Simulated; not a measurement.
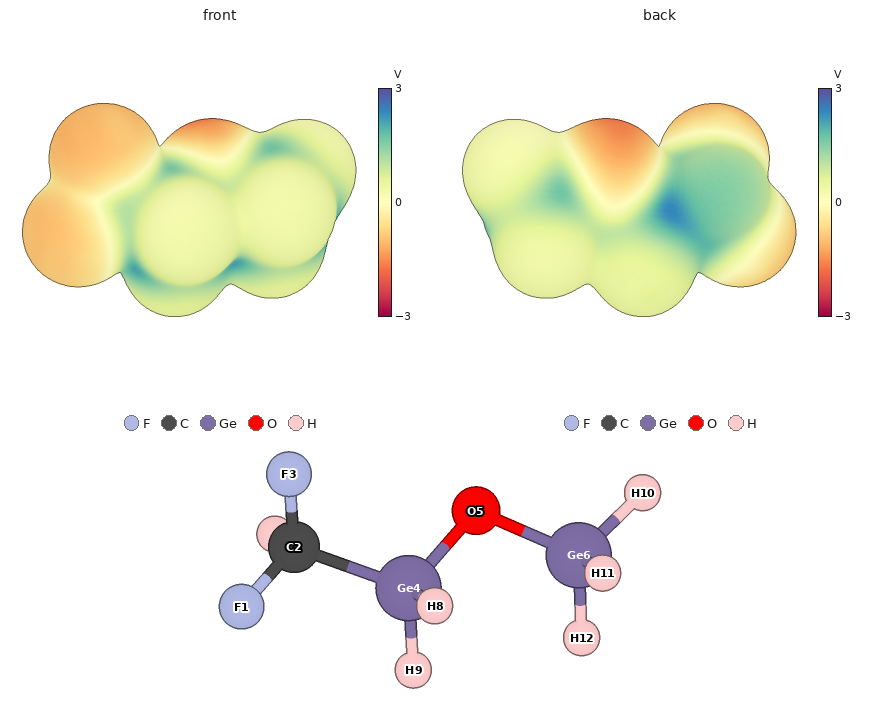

The picture shows: CH6F2Ge2O (SMILES F[CH](F)[GeH2][O][GeH3]). The electrostatic potential painted on the density surface at 0.002 e/bohr³, seen from the front and from behind; red is negative and blue positive. The bare structure is drawn below in the same view.

Not at a stationary point (largest force 1.9 eV/Å).

These are results of SCF hf, Gaussian basis, not measurements.

```xyz
12

F    -3.2318    0.4302   -0.0775
C    -2.1828    0.0463    0.7352
F    -2.3774   -1.2555    1.1546
Ge   -0.5166    0.1642   -0.2593
O     0.8392   -0.3300    0.8008
Ge    2.3030   -0.1852   -0.2201
H    -2.1340    0.7163    1.6180
H    -0.5958   -0.7760   -1.4899
H    -0.3127    1.6275   -0.7303
H     3.5463   -0.5931    0.6106
H     2.1878   -1.1260   -1.4475
H     2.4747    1.2812   -0.6947
```

Where is the surface potential most negative and most positive?

Answer. The most negative region (about −1.6 V, or −37 kcal/mol for a unit charge) lies over O5, the most positive (about +2.3 V, or +53 kcal/mol for a unit charge) over Ge4 and Ge6. O5 is a likely acceptor of a hydrogen bond.

The run behind this (12 atoms in its input) took 6.5 s on one thread of Arm Neoverse V2. The host was shared with other jobs. The program was a development build.
